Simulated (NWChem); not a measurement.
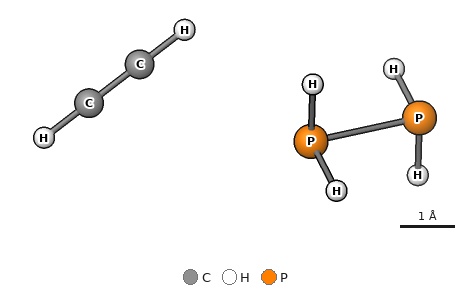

**Figure 1.** The structure (ball-and-stick view, seen at a tilt). Bond lengths as drawn: C–C 1.20 Å, C–H 1.06 Å, H–P 1.42 Å and P–P 2.23 Å.

**Single-point calculation of C$_{2}$H$_{6}$P$_{2}$**

The run: single-point calculation of C$_{2}$H$_{6}$P$_{2}$. Method and program: BLYP/6-31+G*, RKS, dispersion D3(0) (NWChem 7.3.0).

The input:
```
start mol
title "C2H6P2"
memory 2200 mb

geometry units angstrom noautosym nocenter noautoz
C     0.155500   -0.542100    0.200400
C    -0.155500    0.542100   -0.200400
H     0.432200   -1.506500    0.556900
H    -0.432200    1.506500   -0.556900
P    -4.535790    2.246660   -2.846760
P    -2.919200    0.786560   -2.383090
H    -5.554310    1.435990   -2.274470
H    -4.357940    2.965900   -1.633020
H    -1.901310    1.592470   -2.963050
H    -3.103910    0.062630   -3.592960
end

basis spherical bse
C library 6-31+G*
H library 6-31+G*
P library 6-31+G*
end

dft
xc becke88 lyp
disp vdw 3
grid fine
convergence energy 1e-08
iterations 100
mulliken
noprint "final vectors analysis"
end

task dft
```

Command:
```bash
nwchem mol.nw > mol.out
```

Log:
```
Northwest Computational Chemistry Package (NWChem) 7.3.0
             --------------------------------------------------------

           Job information
           ---------------

    nwchem branch   = 7.3.0
    use scalapack   = T
    input           = mol.nw
    prefix          = mol.
    data base       = ./mol.db
    status          = startup
    nproc           =        1

           Memory information
           ------------------

    heap     =     72089594 doubles =      550.0 Mbytes
    stack    =     72089599 doubles =      550.0 Mbytes
    global   =    144179200 doubles =     1100.0 Mbytes (distinct from heap & stack)
    total    =    288358393 doubles =     2200.0 Mbytes
    verify   = yes
    hardfail = no

           Directory information
           ---------------------

  0 permanent = .
  0 scratch   = .

                                NWChem Input Module
                                -------------------

                                      C2H6P2
                                      ------

 Scaling coordinates for geometry "geometry" by  1.889725989
 (inverse scale =  0.529177249)

                             Geometry "geometry" -> ""
                             -------------------------

 Output coordinates in angstroms (scale by  1.889725989 to convert to a.u.)

  No.       Tag          Charge          X              Y              Z
 ---- ---------------- ---------- -------------- -------------- --------------
    1 C                    6.0000     0.15550000    -0.54210000     0.20040000
    2 C                    6.0000    -0.15550000     0.54210000    -0.20040000
    3 H                    1.0000     0.43220000    -1.50650000     0.55690000
    4 H                    1.0000    -0.43220000     1.50650000    -0.55690000
    5 P                   15.0000    -4.53579000     2.24666000    -2.84676000
    6 P                   15.0000    -2.91920000     0.78656000    -2.38309000
    7 H                    1.0000    -5.55431000     1.43599000    -2.27447000
    8 H                    1.0000    -4.35794000     2.96590000    -1.63302000
    9 H                    1.0000    -1.90131000     1.59247000    -2.96305000
   10 H                    1.0000    -3.10391000     0.06263000    -3.59296000

      Atomic Mass
      -----------

      C                 12.000000
      H                  1.007825
      P                 30.973760

 Effective nuclear repulsion energy (a.u.)     167.5895986293

            Nuclear Dipole moment (a.u.)
            ----------------------------
        X                 Y               Z
 ---------------- ---------------- ----------------
  -239.5082559569    97.4253713618  -168.0178998021

            XYZ format geometry
            -------------------
    10
 geometry
 C                     0.15550000    -0.54210000     0.20040000
 C                    -0.15550000     0.54210000    -0.20040000
 H                     0.43220000    -1.50650000     0.55690000
 H                    -0.43220000     1.50650000    -0.55690000
 P                    -4.53579000     2.24666000    -2.84676000
 P                    -2.91920000     0.78656000    -2.38309000
 H                    -5.55431000     1.43599000    -2.27447000
 H                    -4.35794000     2.96590000    -1.63302000
 H                    -1.90131000     1.59247000    -2.96305000
 H                    -3.10391000     0.06263000    -3.59296000

 ==============================================================================
                                internuclear distances
 ------------------------------------------------------------------------------
       center one      |      center two      | atomic units |  angstroms
 ------------------------------------------------------------------------------
    2 C                |   1 C                |     2.26204  |     1.19702
    3 H                |   1 C                |     2.01211  |     1.06476
    4 H                |   2 C                |     2.01211  |     1.06476
    6 P                |   5 P                |     4.20872  |     2.22716
    7 H                |   5 P                |     2.68719  |     1.42200
    8 H                |   5 P                |     2.68720  |     1.42201
    9 H                |   6 P                |     2.68710  |     1.42195
   10 H                |   6 P                |     2.68712  |     1.42196
 ------------------------------------------------------------------------------
                         number of included internuclear distances:          8
 ==============================================================================

 ==============================================================================
                                 internuclear angles
 ------------------------------------------------------------------------------
        center 1       |       center 2       |       center 3       |  degrees
 ------------------------------------------------------------------------------
    2 C                |   1 C                |   3 H                |   180.00
    1 C                |   2 C                |   4 H                |   180.00
    6 P                |   5 P                |   7 H                |    93.58
    6 P                |   5 P                |   8 H                |    93.62
    7 H                |   5 P                |   8 H                |    91.97
    5 P                |   6 P                |   9 H                |    93.62
    5 P                |   6 P                |  10 H                |    93.57
    9 H                |   6 P                |  10 H                |    91.98
 ------------------------------------------------------------------------------
                            number of included internuclear angles:          8
 ==============================================================================

                      Basis "ao basis" -> "" (spherical)
                      -----
  [basis functions not shown]

 Summary of "ao basis" -> "" (spherical)
 ------------------------------------------------------------------------------
       Tag                 Description            Shells   Functions and Types
 ---------------- ------------------------------  ------  ---------------------
 C                          6-31+G*                  8       18   4s3p1d
 H                          6-31+G*                  2        2   2s
 P                          6-31+G*                 10       22   5s4p1d

                                 NWChem DFT Module
                                 -----------------

                                      C2H6P2

 Summary of "ao basis" -> "ao basis" (spherical)
 ------------------------------------------------------------------------------
       Tag                 Description            Shells   Functions and Types
 ---------------- ------------------------------  ------  ---------------------
 C                          6-31+G*                  8       18   4s3p1d
 H                          6-31+G*                  2        2   2s
 P                          6-31+G*                 10       22   5s4p1d

  Caching 1-el integrals
  itol2e modified to match energy
  convergence criterion.
  tol_rho modified to match energy
  convergence criterion.

            General Information
            -------------------
          SCF calculation type: DFT
          Wavefunction type:  closed shell.
          No. of atoms     :    10
          No. of electrons :    48
           Alpha electrons :    24
            Beta electrons :    24
          Charge           :     0
          Spin multiplicity:     1
          Use of symmetry is: off; symmetry adaption is: off
          Maximum number of iterations: 100
          AO basis - number of functions:    92
                     number of shells:    48
          Convergence on energy requested:  1.00D-08
          Convergence on density requested:  1.00D-05
          Convergence on gradient requested:  5.00D-04

              XC Information
              --------------
                    Becke 1988 Exchange Functional  1.000
              Lee-Yang-Parr Correlation Functional  1.000

             Grid Information
             ----------------
          Grid used for XC integration:  fine
          Radial quadrature: Mura-Knowles
          Angular quadrature: Lebedev.
          Tag              B.-S. Rad. Rad. Pts. Rad. Cut. Ang. Pts.
          ---              ---------- --------- --------- ---------
          C                   0.70       70          19.0       590
          H                   0.35       60          19.0       590
          P                   1.00      123          18.0       770
          Grid pruning is: on
          Number of quadrature shells:   746
          Spatial weights used:  Erf1

          Convergence Information
          -----------------------
          Convergence aids based upon iterative change in
          total energy or number of iterations.
          Levelshifting, if invoked, occurs when the
          HOMO/LUMO gap drops below (HL_TOL):  1.00D-02
          DIIS, if invoked, will attempt to extrapolate
          using up to (NFOCK): 10 stored Fock matrices.

                    Damping( 0%)  Levelshifting(0.5)       DIIS
                  --------------- ------------------- ---------------
          dE  on:    start            ASAP                start
          dE off:    2 iters        100 iters           100 iters

      Screening Tolerance Information
      -------------------------------
          Density screening/tol_rho:  1.00D-11
          AO Gaussian exp screening on grid/accAOfunc:  18
          CD Gaussian exp screening on grid/accCDfunc:  20
          XC Gaussian exp screening on grid/accXCfunc:  20
          Schwarz screening/accCoul:  1.00D-09

      Dispersion Parameters
      ---------------------

             DFT-D3 Model
          s6 scale factor  :        1.000000000000
          s8 scale factor  :        1.682000000000
          sr6 scale factor :        1.094000000000
          sr8 scale factor :        1.000000000000
              vdW contrib  :       -0.003974467893

      Superposition of Atomic Density Guess
      -------------------------------------

 Sum of atomic energies:        -759.57822202

      Non-variational initial energy
      ------------------------------

 Total energy =    -760.991012
 1-e energy   =   -1379.258904
 2-e energy   =     450.678293
 HOMO         =      -0.250105
 LUMO         =       0.023360

   Time after variat. SCF:      0.5

     ---------------------------------------------
      Total Density - Mulliken Population Analysis
     ---------------------------------------------

    Atom       Charge   Shell Charges
 -----------   ------   -------------------------------------------------------
    1 C    6     6.37   2.00  0.76  1.92  0.61  0.93  0.03  0.10  0.03
    2 C    6     6.25   2.00  0.76  1.91  0.61  0.93 -0.10  0.11  0.03
    3 H    1     0.69   0.42  0.26
    4 H    1     0.68   0.42  0.26
    5 P   15    15.18   2.00  2.00  5.98  1.20  2.28  0.59  1.03 -0.02  0.06  0.07
    6 P   15    15.21   2.00  2.00  5.98  1.20  2.27  0.59  1.04 -0.03  0.08  0.07
    7 H    1     0.90   0.45  0.46
    8 H    1     0.90   0.45  0.46
    9 H    1     0.90   0.45  0.45
   10 H    1     0.90   0.45  0.46
   Time prior to 1st pass:      0.5

 Grid_pts file          = ./mol.gridpts.0
 Record size in doubles =  12289        No. of grid_pts per rec  =   3070
 Max. records in memory =    207        Max. recs in file   = *********

           Memory utilization after 1st SCF pass:
           Heap Space remaining (MW):       35.99            35986210
          Stack Space remaining (MW):       72.09            72088860

   convergence    iter        energy       DeltaE   RMS-Dens  Diis-err    time
 ---------------- ----- ----------------- --------- --------- ---------  ------
 d= 0,ls=0.0,diis     1   -762.2750050283 -9.30D+02  1.06D-02  4.69D-01     2.7
 d= 0,ls=0.0,diis     2   -762.3191713654 -4.42D-02  6.39D-03  6.40D-02     4.5
 d= 0,ls=0.0,diis     3   -762.3271747249 -8.00D-03  2.03D-03  2.01D-02     6.4
 d= 0,ls=0.0,diis     4   -762.3303491241 -3.17D-03  6.37D-04  1.09D-03     8.3
 d= 0,ls=0.0,diis     5   -762.3304741928 -1.25D-04  1.69D-04  5.45D-04    10.3
  Resetting Diis
 d= 0,ls=0.0,diis     6   -762.3305449436 -7.08D-05  6.82D-05  2.47D-05    12.2
 d= 0,ls=0.0,diis     7   -762.3305483156 -3.37D-06  6.83D-05  2.35D-06    14.2
 d= 0,ls=0.0,diis     8   -762.3305471137  1.20D-06  4.29D-05  8.51D-06    16.1
 d= 0,ls=0.0,diis     9   -762.3305487388 -1.63D-06  4.63D-06  4.50D-07    18.0
 d= 0,ls=0.0,diis    10   -762.3305487991 -6.04D-08  9.56D-07  5.61D-09    19.9
 d= 0,ls=0.0,diis    11   -762.3305488000 -8.82D-10  1.80D-07  2.53D-10    21.9

         Total DFT energy =     -762.330548800026
      One electron energy =    -1382.909995564396
           Coulomb energy =      512.393440989995
    Exchange-Corr. energy =      -59.399618387008
 Nuclear repulsion energy =      167.589598629276

    Dispersion correction =       -0.003974467893

 Numeric. integr. density =       48.000000879107

     Total iterative time =     21.4s

     ---------------------------------------------
      Total Density - Mulliken Population Analysis
     ---------------------------------------------

    Atom       Charge   Shell Charges
 -----------   ------   -------------------------------------------------------
    1 C    6     6.26   2.00  0.70  2.03  0.58  0.78  0.05  0.11  0.02
    2 C    6     6.13   2.00  0.70  2.03  0.57  0.77 -0.09  0.13  0.02
    3 H    1     0.80   0.52  0.28
    4 H    1     0.81   0.52  0.29
    5 P   15    15.08   2.00  2.00  5.96  1.27  2.40  0.55  0.73 -0.01  0.08  0.09
    6 P   15    15.09   2.00  2.00  5.96  1.27  2.40  0.55  0.72 -0.02  0.11  0.09
    7 H    1     0.96   0.52  0.44
    8 H    1     0.96   0.52  0.45
    9 H    1     0.96   0.52  0.45
   10 H    1     0.96   0.52  0.44

     -------------------------------------------
      Total Density - Lowdin Population Analysis
     -------------------------------------------

    Atom       Charge   Shell Charges
 -----------   ------   -------------------------------------------------------
    1 C    6     6.23   1.99  0.55  1.80  0.40  1.16  0.09  0.20  0.05
    2 C    6     6.26   1.99  0.55  1.80  0.40  1.16  0.09  0.23  0.05
    3 H    1     0.77   0.46  0.31
    4 H    1     0.77   0.46  0.31
    5 P   15    15.14   2.00  1.99  5.88  0.99  2.14  0.49  1.22  0.11  0.21  0.11
    6 P   15    15.12   2.00  1.99  5.88  0.99  2.13  0.48  1.20  0.10  0.23  0.11
    7 H    1     0.93   0.49  0.43
    8 H    1     0.93   0.49  0.43
    9 H    1     0.93   0.50  0.43
   10 H    1     0.93   0.49  0.43

 center of mass
 --------------
 x =  -5.05210139 y =   2.05529533 z =  -3.54413728

 moments of inertia (a.u.)
 ------------------
         808.827930491153         524.624596510671        -686.401286453312
         524.624596510671        1581.592242321310         306.972115005054
        -686.401286453312         306.972115005054        1428.498542900620

     Multipole analysis of the density
     ---------------------------------

     L   x y z        total         alpha         beta         nuclear
     -   - - -        -----         -----         ----         -------
     0   0 0 0     -0.000000    -24.000000    -24.000000     48.000000

     1   1 0 0     -0.014323    119.746967    119.746967   -239.508256
     1   0 1 0     -0.082397    -48.753884    -48.753884     97.425371
     1   0 0 1      0.023434     84.020667     84.020667   -168.017900

     2   2 0 0    -31.593930   -908.887631   -908.887631   1786.181332
     2   1 1 0      0.436283    381.848251    381.848251   -763.260219
     2   1 0 1     -1.117629   -599.473214   -599.473214   1197.828798
     2   0 2 0    -29.007996   -204.585383   -204.585383    380.162771
     2   0 1 1      1.109482    250.684305    250.684305   -500.259128
     2   0 0 2    -33.546151   -440.620197   -440.620197    847.694243

 Task  times  cpu:       21.9s     wall:       21.9s
 Total times  cpu:       21.9s     wall:       21.9s
```

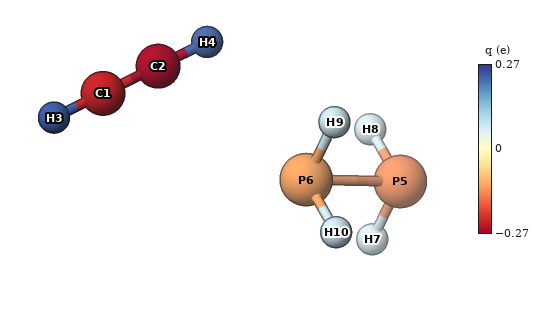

**Figure 2.** Löwdin charges, as the colour of each atom (ball-and-stick view, seen at a tilt; atoms are numbered from 1 in the order of the input). By element: C −0.26 to −0.23, H +0.07 to +0.23 and P −0.14 to −0.12 e.

Summary:

| quantity | value |
| --- | --- |
| outcome | converged |
| total energy | −762.330549 hartree |
| dispersion energy | −0.003974 hartree |
| basis functions | 92 |
| dipole moment | 0.22 D |
| hardware | 1 thread of Intel Xeon @ 2.90GHz (Ice Lake), 16 GiB of memory available, shared host |
| wall time | 23 s |
| peak memory | 0.13 GiB |
